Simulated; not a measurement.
```sh
dft run in.yaml --threads 2 --pin off --events-out ev --progress --plain --max-ram 4352MiB
```

```yaml
crystal:
  periodic: [false, false, false]
  atoms:
    - {symbol: B, position_ang: [-0.399983, 0.947896, -1.144992]}
    - {symbol: C, position_ang: [0.653542, 0.068245, -0.469492]}
    - {symbol: C, position_ang: [0.419771, -0.425032, 0.726294]}
    - {symbol: C, position_ang: [0.156830, -0.894264, 1.904573]}
    - {symbol: H, position_ang: [-0.201750, 1.404427, -2.232946]}
    - {symbol: H, position_ang: [-1.425899, 1.176848, -0.576511]}
    - {symbol: H, position_ang: [1.605527, -0.173934, -0.939373]}
    - {symbol: H, position_ang: [-0.339093, -1.851270, 2.025527]}
    - {symbol: H, position_ang: [0.426512, -0.340997, 2.797652]}
basis:
  gaussian: {orbitals: def2-TZVPP}
hamiltonian: {xc: {name: wB97M-V}}
```

Describe the molecule in this file.

It has 9 atoms: 3 carbon, 5 hydrogen and 1 boron (C₃H₅B). This geometry has Cs symmetry. Coordination: 1 B trigonal planar; 2 C trigonal planar; 1 C linear.

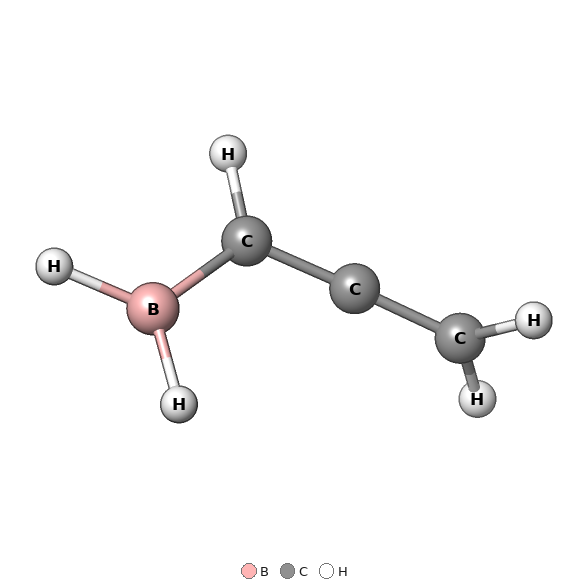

Time and hardware: the wB97M-V/def2-TZVPP run behind this (9 atoms in its input) took 8 s of wall time on 2 threads of Intel Xeon Platinum 8259CL. The host was shared, and the program was a development build.
